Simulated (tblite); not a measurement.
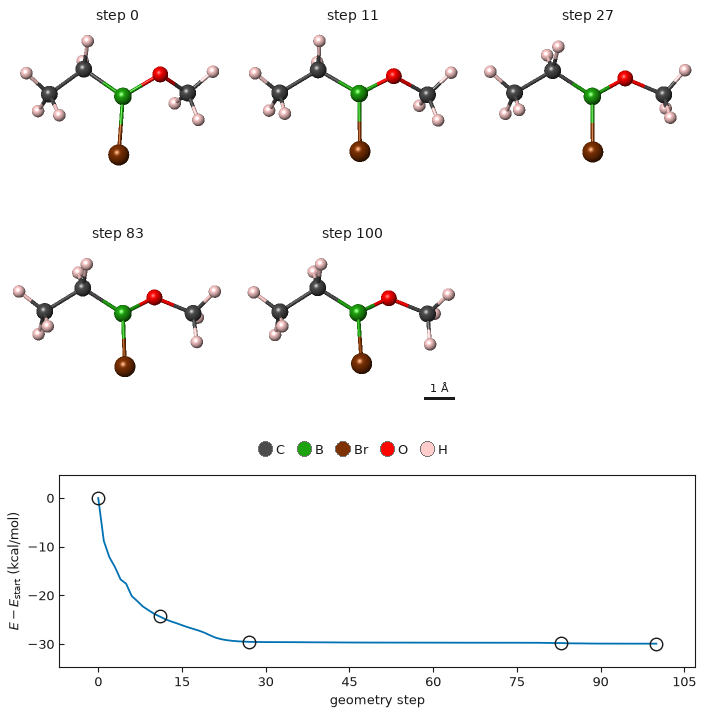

Frames of a relaxation of C3H8BBrO, marked on the history of the run. A ball-and-stick model, seen at a tilt.

Level of theory: GFN2-xTB geometry optimisation, gas phase in tblite. 

Question: What happens along the run?

Answer: Over 100 geometry steps the energy falls by 29.9 kcal/mol. The atom that moves furthest after the best rigid fit is an H atom (0.92 Å). Largest moves by element: H 0.92 Å, O 0.87 Å, Br 0.57 Å, C 0.25 Å, B 0.12 Å. Among the contacts that change: B–O 1.450 → 1.317 Å, B–Br 2.000 → 1.920 Å, C–C 1.493 → 1.531 Å, C–H 1.117 → 1.092 Å. Bond angles that change, for instance: B–O–C 108.7° → 129.7°, C–C–B 105.6° → 115.5°, O–C–H 105.3° → 112.0°. Among other motions, groups turn about C–O by about 85°, B–O by about 55°, B–C by about 40°. Cost: 1.6 s on 1 thread of Intel(R) Xeon(R) Processor @ 2.50GHz, on a shared host. From step 0 to 11: H atoms move most (0.34 Å), energy −24.3 kcal/mol. From step 11 to 27: the O atom moves most (0.43 Å), energy −5.21 kcal/mol. From step 27 to 83: Br and H atoms move most (0.39 Å), energy −0.24 kcal/mol. From step 83 to 100: the Br atom moves most (0.21 Å), energy −0.14 kcal/mol.

| step | E − E(0), kcal/mol |
| --- | --- |
| 0 | 0.00 |
| 1 | -8.81 |
| 2 | -12.15 |
| 3 | -14.17 |
| 4 | -16.71 |
| 5 | -17.60 |
| 6 | -20.12 |
| 7 | -21.16 |
| 8 | -22.27 |
| 9 | -23.03 |
| 10 | -23.76 |
| 15 | -26.11 |
| 19 | -27.64 |
| 24 | -29.32 |
| 29 | -29.57 |
| 34 | -29.59 |
| 38 | -29.62 |
| 43 | -29.65 |
| 48 | -29.67 |
| 53 | -29.68 |
| 57 | -29.69 |
| 62 | -29.69 |
| 67 | -29.71 |
| 72 | -29.71 |
| 76 | -29.71 |
| 81 | -29.76 |
| 86 | -29.85 |
| 91 | -29.88 |
| 95 | -29.90 |
| 100 | -29.90 |
